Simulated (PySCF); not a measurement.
# PC: changing the method

What do other methods print for PC?

Program: PySCF 2.14.0. Level of theory: each script names its method and basis. These are calculated values, not measurements.

2 further runs of the same task are left out: 2 that didn't finish.

**1. The system as given**

PC: 2 atoms, charge 0, spin multiplicity 2.

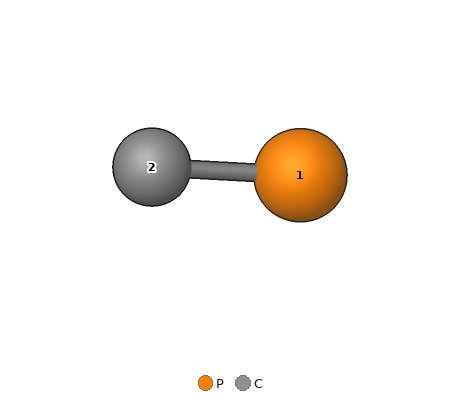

As it starts; phosphorus orange, carbon grey; atoms are numbered from 1 in the order of the file.

**2. The base run**

input.py reads:

```python
from pyscf import gto, scf, cc

mol = gto.M(
    atom='P 0 0 0; C 0 0 1.597',
    basis='6-31g*',
    charge=0,
    spin=1,
    verbose=4,
)
mf = scf.UHF(mol)
mf = mf.newton()
mf.kernel()
mycc = cc.CCSD(mf)
mycc.kernel()
mycc.ccsd_t()
mf.dip_moment()
print('orbital energies (hartree):', [e[max(0, n-3):n+3].round(4) for e, n in zip(mf.mo_energy, mol.nelec)])
```

The run is started by

```bash
$ python input.py
```

Its log is not repeated here.

In short: E(SCF) = -378.465708 Eh, 6 macro-iterations, E(CCSD) − E(SCF) = -0.21428 Eh, (T) = -0.01264 Eh, ⟨S²⟩ = 1.750, μ = 0.10 D (of the SCF density).

⟨S²⟩ = 1.75 against 0.75 for a pure state: the determinant is spin-contaminated. The bond length is a typed value, not an optimised one.

**3. MP2**

Edit 1 changes step after the SCF: ccsd(t) → mp2; frozen orbitals: none → 6.

input.py: that of step 2 with these lines changed.

```diff
@@ -1,2 +1,2 @@
-from pyscf import gto, scf, cc
+from pyscf import gto, scf, mp
 
@@ -12,5 +12,3 @@
 mf.kernel()
-mycc = cc.CCSD(mf)
-mycc.kernel()
-mycc.ccsd_t()
+mp.MP2(mf, frozen=6).kernel()
 mf.dip_moment()
```

The run is started by

```bash
$ python input.py
```

What it wrote:

```text
PySCF version 2.14.0

[INPUT] verbose = 4
[INPUT] num. atoms = 2
[INPUT] num. electrons = 21
[INPUT] charge = 0
[INPUT] spin (= nelec alpha-beta = 2S) = 1
[INPUT] symmetry False subgroup None
[INPUT] Mole.unit = angstrom
[INPUT] Symbol           X                Y                Z      unit          X                Y                Z       unit  Magmom
[INPUT]  1 P      0.000000000000   0.000000000000   0.000000000000 AA    0.000000000000   0.000000000000   0.000000000000 Bohr   0.0
[INPUT]  2 C      0.000000000000   0.000000000000   1.597000000000 AA    0.000000000000   0.000000000000   3.017892620930 Bohr   0.0

nuclear repulsion = 29.8221346166562
number of shells = 14
number of NR pGTOs = 78
number of NR cGTOs = 32
basis = 6-31g*
ecp = {}

******** <class 'pyscf.soscf.newton_ah.SecondOrderUHF'> ********
method = SecondOrderUHF
initial guess = minao
damping factor = 0
level_shift factor = 0
DIIS = <class 'pyscf.scf.diis.CDIIS'>
diis_start_cycle = 1
diis_space = 8
diis_damp = 0
SCF conv_tol = 1e-09
SCF conv_tol_grad = None
SCF max_cycles = 50
direct_scf = True
direct_scf_tol = 1e-13
number electrons alpha = 11  beta = 10
******** <class 'pyscf.scf.uhf.UHF'> Newton solver flags ********
SCF tol = 1e-09
conv_tol_grad = None
max. SCF cycles = 50
direct_scf = True
direct_scf_tol = 1e-13
max_cycle_inner = 12
max_stepsize = 0.05
ah_start_tol = 1e+09
ah_level_shift = 0
ah_conv_tol = 1e-12
ah_lindep = 1e-14
ah_start_cycle = 1
ah_max_cycle = 40
ah_grad_trust_region = 2.5
kf_interval = 4
kf_trust_region = 5
canonicalization = True
Set conv_tol_grad to 3.16228e-05
[... the frontier-level lines of each cycle are left out ...]

Initial guess E= -378.385539181488  |g|= 0.191889
macro= 0  E= -378.439348420212  delta_E= -0.0538092  |g|= 0.112912  3 KF 19 JK
macro= 1  E= -378.455241207345  delta_E= -0.0158928  |g|= 0.0329057  4 KF 22 JK
macro= 2  E= -378.457413274568  delta_E= -0.00217207  |g|= 0.0307597  2 KF 7 JK
macro= 3  E= -378.465460252977  delta_E= -0.00804698  |g|= 0.0463963  2 KF 5 JK
macro= 4  E= -378.465707764908  delta_E= -0.000247512  |g|= 3.22552e-05  3 KF 11 JK
macro= 5  E= -378.465707764936  delta_E= -2.80806e-11  |g|= 1.03073e-05  1 KF 2 JK
Canonicalize SCF orbitals
macro X = 6  E=-378.465707764936  |g|= 1.03073e-05  total 16 KF 73 JK
converged SCF energy = -378.465707764936  <S^2> = 1.7501835  2S+1 = 2.8285568

******** <class 'pyscf.mp.ump2.UMP2'> ********
nocc = (np.int64(5), np.int64(4)), nmo = (26, 26)
frozen orbitals 6
E(UMP2) = -378.617383383311  E_corr = -0.151675618374983
E(SCS-UMP2) = -378.608989160017  E_corr = -0.143281395081387
E_corr(same-spin) = -0.0446877080406828
E_corr(oppo-spin) = -0.1069879103343
Dipole moment(X, Y, Z, Debye): -0.00000,  0.00000,  0.10381
orbital energies (hartree): [array([-0.4593, -0.4561, -0.4561,  0.079 ,  0.079 ,  0.2234]), array([-0.5351, -0.39  , -0.39  ,  0.053 ,  0.156 ,  0.156 ])]
```

Run time: 0.78 s. Hardware: 1 thread, shared host.

This run: E(SCF) = -378.465708 Eh (no change), 6 macro-iterations, E(MP2) − E(SCF) = -0.15168 Eh, ⟨S²⟩ = 1.750, μ = 0.10 D (of the SCF density).

**4. TDHF**

Edit 2 changes step after the SCF: ccsd(t) → tddft; number of roots: none → 8.

input.py: that of step 2 with these lines changed.

```diff
@@ -1,2 +1,2 @@
-from pyscf import gto, scf, cc
+from pyscf import gto, scf, tdscf
 
@@ -12,5 +12,6 @@
 mf.kernel()
-mycc = cc.CCSD(mf)
-mycc.kernel()
-mycc.ccsd_t()
+td = tdscf.TDHF(mf)
+td.nstates = 8
+td.kernel()
+td.analyze()
 mf.dip_moment()
```

The run is started by

```bash
$ python input.py
```

What it wrote:

```text
[... 60 set-up lines left out, the same as in an earlier log ...]
macro= 0  E= -378.439348420212  delta_E= -0.0538092  |g|= 0.112912  3 KF 19 JK
macro= 1  E= -378.455241207345  delta_E= -0.0158928  |g|= 0.0329057  4 KF 22 JK
macro= 2  E= -378.457413274568  delta_E= -0.00217207  |g|= 0.0307597  2 KF 7 JK
macro= 3  E= -378.465460252977  delta_E= -0.00804698  |g|= 0.0463963  2 KF 5 JK
macro= 4  E= -378.465707764908  delta_E= -0.000247512  |g|= 3.22552e-05  3 KF 11 JK
macro= 5  E= -378.465707764936  delta_E= -2.80806e-11  |g|= 1.03073e-05  1 KF 2 JK
Canonicalize SCF orbitals
macro X = 6  E=-378.465707764936  |g|= 1.03073e-05  total 16 KF 73 JK
converged SCF energy = -378.465707764936  <S^2> = 1.7501835  2S+1 = 2.8285568

******** <class 'pyscf.tdscf.uhf.TDHF'> for <class 'pyscf.scf.uhf.UHF'> ********
nstates = 8
deg_eia_thresh = 1.000e-03
wfnsym = None
conv_tol = 1e-05
eigh lindep = 1e-12
eigh level_shift = 0
eigh max_cycle = 100

Excitation energies (eV)
[4.23498613 4.23498613 5.53787424 5.59811009 5.59811009 5.99328784
 5.99328784 6.5358678 ]

** Excitation energies and oscillator strengths **
Excited State   1:      4.23499 eV    292.76 nm  f=0.0042
       9a ->   12a     -0.11844
       9b ->   11b     -0.62602
      10b ->   11b     -0.75741
Excited State   2:      4.23499 eV    292.76 nm  f=0.0042
       9a ->   13a     -0.11844
       9b ->   11b     -0.75741
      10b ->   11b      0.62602
Excited State   3:      5.53787 eV    223.88 nm  f=0.0151
      10a ->   12a      0.35946
      10a ->   13a      0.37469
      11a ->   12a      0.37469
      11a ->   13a     -0.35946
       7b ->   11b      0.11522
       8b ->   11b     -0.28640
       9b ->   12b      0.30450
       9b ->   13b      0.29924
      10b ->   12b      0.29924
      10b ->   13b     -0.30450
Excited State   4:      5.59811 eV    221.48 nm  f=0.0335
       9a ->   12a      0.95888
       9a ->   17a      0.14418
       8b ->   12b     -0.16143
Excited State   5:      5.59811 eV    221.48 nm  f=0.0335
       9a ->   13a      0.95888
       9a ->   16a      0.14418
       8b ->   13b     -0.16143
Excited State   6:      5.99329 eV    206.87 nm  f=0.0000
      10a ->   12a      0.35512
      10a ->   13a      0.44092
      11a ->   12a     -0.44092
      11a ->   13a      0.35512
       9b ->   12b      0.31675
       9b ->   13b      0.27524
      10b ->   12b     -0.27524
      10b ->   13b      0.31675
Excited State   7:      5.99329 eV    206.87 nm  f=0.0000
      10a ->   12a      0.44092
      10a ->   13a     -0.35512
      11a ->   12a      0.35512
      11a ->   13a      0.44092
       9b ->   12b      0.27524
       9b ->   13b     -0.31675
      10b ->   12b      0.31675
      10b ->   13b      0.27524
Excited State   8:      6.53587 eV    189.70 nm  f=0.0000
      10a ->   12a      0.50661
      10a ->   13a     -0.48602
      11a ->   12a     -0.48602
      11a ->   13a     -0.50661

** Transition electric dipole moments (AU) **
state          X           Y           Z        Dip. S.      Osc.
  1        -0.0062     -0.2020      0.0000      0.0408      0.0042
  2        -0.2020      0.0062      0.0000      0.0408      0.0042
  3         0.0000     -0.0000      0.3331      0.1109      0.0151
  4        -0.0151     -0.4941      0.0000      0.2444      0.0335
  5        -0.4941      0.0151     -0.0000      0.2444      0.0335
  6        -0.0000     -0.0000     -0.0000      0.0000      0.0000
  7         0.0000     -0.0000      0.0000      0.0000      0.0000
  8        -0.0000      0.0000     -0.0000      0.0000      0.0000

** Transition velocity dipole moments (imaginary part, AU) **
state          X           Y           Z        Dip. S.      Osc.
  1        -0.0006     -0.0194     -0.0000      0.0004      0.0016
  2        -0.0194      0.0006      0.0000      0.0004      0.0016
  3        -0.0000      0.0000      0.0524      0.0027      0.0090
  4        -0.0033     -0.1088      0.0000      0.0118      0.0384
  5        -0.1088      0.0033      0.0000      0.0118      0.0384
  6         0.0000     -0.0000     -0.0000      0.0000      0.0000
  7         0.0000     -0.0000      0.0000      0.0000      0.0000
  8        -0.0000      0.0000     -0.0000      0.0000      0.0000

** Transition magnetic dipole moments (imaginary part, AU) **
state          X           Y           Z
  1        -0.1073      0.0033      0.0000
  2         0.0033      0.1073      0.0000
  3         0.0000      0.0000      0.0000
  4         0.9606     -0.0293      0.0000
  5        -0.0293     -0.9606     -0.0000
  6         0.0000      0.0000      0.0000
  7        -0.0000      0.0000     -0.0000
  8        -0.0000     -0.0000      0.0000
Dipole moment(X, Y, Z, Debye): -0.00000,  0.00000,  0.10381
orbital energies (hartree): [array([-0.4593, -0.4561, -0.4561,  0.079 ,  0.079 ,  0.2234]), array([-0.5351, -0.39  , -0.39  ,  0.053 ,  0.156 ,  0.156 ])]
```

It took 2.2 s on 1 thread, shared host.

This run: E(SCF) = -378.465708 Eh (no change), 6 macro-iterations, ⟨S²⟩ = 1.750, μ = 0.10 D, excitations 4.23, 4.23, 5.54, 5.60, 5.60 eV.

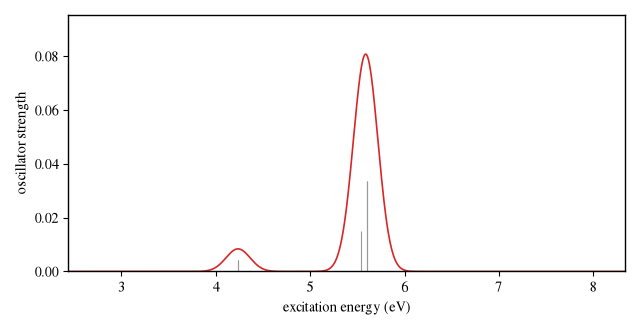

The absorption lines that the run found. Lines are broadened to a width of 0.30 eV (Gaussian).

**5. Gradient**

Edit 3 changes step after the SCF: ccsd(t) → gradient.

input.py: that of step 2 with these lines changed.

```diff
@@ -1,2 +1,2 @@
-from pyscf import gto, scf, cc
+from pyscf import gto, scf
 
@@ -12,5 +12,3 @@
 mf.kernel()
-mycc = cc.CCSD(mf)
-mycc.kernel()
-mycc.ccsd_t()
+mf.nuc_grad_method().kernel()
 mf.dip_moment()
```

The run is started by

```bash
$ python input.py
```

What it wrote:

```text
[... 60 set-up lines left out, the same as in an earlier log ...]
macro= 0  E= -378.439348420212  delta_E= -0.0538092  |g|= 0.112912  3 KF 19 JK
macro= 1  E= -378.455241207345  delta_E= -0.0158928  |g|= 0.0329057  4 KF 22 JK
macro= 2  E= -378.457413274568  delta_E= -0.00217207  |g|= 0.0307597  2 KF 7 JK
macro= 3  E= -378.465460252977  delta_E= -0.00804698  |g|= 0.0463963  2 KF 5 JK
macro= 4  E= -378.465707764908  delta_E= -0.000247512  |g|= 3.22552e-05  3 KF 11 JK
macro= 5  E= -378.465707764936  delta_E= -2.80806e-11  |g|= 1.03073e-05  1 KF 2 JK
Canonicalize SCF orbitals
macro X = 6  E=-378.465707764936  |g|= 1.03073e-05  total 16 KF 73 JK
converged SCF energy = -378.465707764936  <S^2> = 1.7501835  2S+1 = 2.8285568

******** <class 'pyscf.grad.uhf.Gradients'> for <class 'pyscf.soscf.newton_ah.SecondOrderUHF'> ********
unit = Eh/Bohr
--------------- SecondOrderUHF gradients ---------------
         x                y                z
0 P     0.0000000000    -0.0000000000     0.0126002817
1 C    -0.0000000000     0.0000000000    -0.0126002817
----------------------------------------------
Dipole moment(X, Y, Z, Debye): -0.00000,  0.00000,  0.10381
orbital energies (hartree): [array([-0.4593, -0.4561, -0.4561,  0.079 ,  0.079 ,  0.2234]), array([-0.5351, -0.39  , -0.39  ,  0.053 ,  0.156 ,  0.156 ])]
```

It took 0.99 s on 1 thread, shared host.

Result: E(SCF) = -378.465708 Eh (no change), 6 macro-iterations, ⟨S²⟩ = 1.750, μ = 0.10 D, gradient on the second atom -0.0126 Eh/bohr.

(Part 1 of 2 ends here.)
